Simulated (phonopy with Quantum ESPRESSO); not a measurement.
# Hf₂CF₂: zone-centre modes as displacements

A single layer of Hf₂CF₂ with a hexagonal cell, 5.0 Å from its lowest to its highest nuclei. Drawn are three of the zone-centre modes. The arrows give direction and relative size of each atom's displacement. Modes computed with LDA in Quantum ESPRESSO and phonopy by finite displacements in a 1 × 1 × 1 supercell (12 × 12 × 1 k-points for the unit cell).

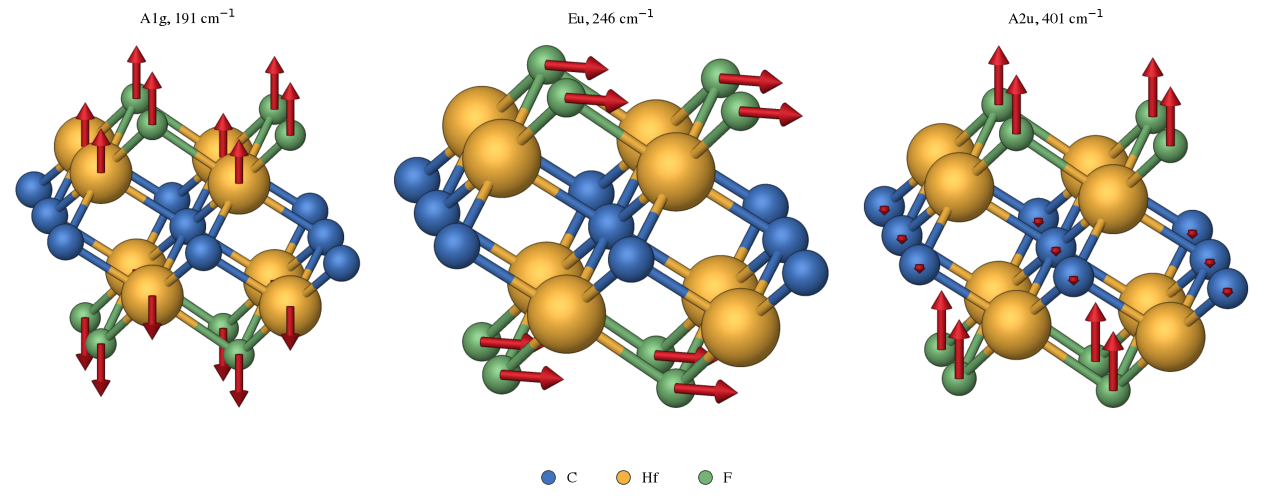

- The A1g mode at 191 cm⁻¹: only Hf and F atoms move.
- The Eu mode at 246 cm⁻¹ is twofold, so the motion can also point elsewhere; in it F has 91 % of the kinetic energy.
- The A2u mode at 401 cm⁻¹: F has 91 % of the kinetic energy.

The run (Quantum ESPRESSO, forces on displaced supercells, LDA, Hf2CF2, 5 atoms, k-mesh 12×12×1, supercell 1×1×1) took 6 min on 4 threads of Intel Xeon Platinum 8488C (Sapphire Rapids), shared host.

[This study's Quantum ESPRESSO runs used version 7.5.]
